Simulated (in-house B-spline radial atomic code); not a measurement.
# Mc¹³⁺: many-body perturbation calculation

- system: Mc¹³⁺, core [Rn] 5f14.
- method: configuration interaction of two valence electrons with many-body perturbation theory for the core (screened one- and two-electron correlation potentials), Breit and QED, no-pair Dirac, B-spline basis (in-house B-spline radial atomic code)

### Input
```
basis_form = 3
Z = 115
core_configuration = [Rn] 5f14
rms_radius = 6.103572572549927
mass_number = 290
speed_of_light = 137.035999084
box_radius = 6.0
lmax = 6
intervals = 59
virtual_cutoff = 26450.0
```

Hardware: 1 CPU thread, shared host.

The run was one of a batch that the task file lists, launched with:
```bash
python <driver script> task.json out
```

The program writes its results to a structured record and prints no log; tables and figures of this report are taken from that record.

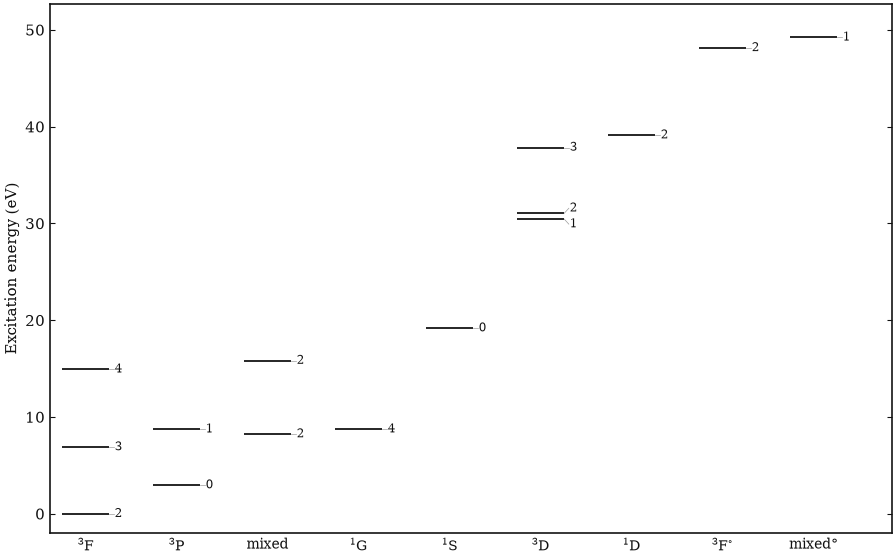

Fig. 1: Levels of Mc¹³⁺, two electrons outside the core [Rn] 5f¹⁴. CI+MBPT: configuration interaction in the frozen-core Dirac–Hartree–Fock potential with screened core-valence correlation, Breit and QED terms; computed with a B-spline radial code. The lowest level is 6d² ³F₂. The first excited level, 6d² ³P₀, lies at 2.95 eV. The ground term spreads over 14.9 eV in the order J = 2, 3, 4, a normal multiplet. The lowest level of opposite parity, 6d 7p ³F°₂, is at 48.1 eV. The ionisation energy is 220.6 eV, against 218.0 eV from CI without core-valence correlation.

| Level | E (eV) |
| --- | --- |
| 6d² ³F₂ | 0 |
| 6d² ³P₀ | 2.954 |
| 6d² ³F₃ | 6.886 |
| 6d² J = 2 (even, mixed, level 4) | 8.235 |
| 6d² ³P₁ | 8.730 |
| 6d² ¹G₄ | 8.737 |
| 6d² ³F₄ | 14.93 |
| 6d² J = 2 (even, mixed, level 8) | 15.83 |
| 6d² ¹S₀ | 19.17 |
| 6d 7s ³D₁ | 30.45 |
| 6d 7s ³D₂ | 31.05 |
| 6d 7s ³D₃ | 37.84 |
| 6d 7s ¹D₂ | 39.12 |
| 6d 7p ³F°₂ | 48.14 |
| 6d 7p J = 1 (odd, mixed, level 15) | 49.23 |

### Summary

- outcome: converged
- wall time: 2.1 min

### Notes

Caveats: configuration taken from the isoelectronic series.
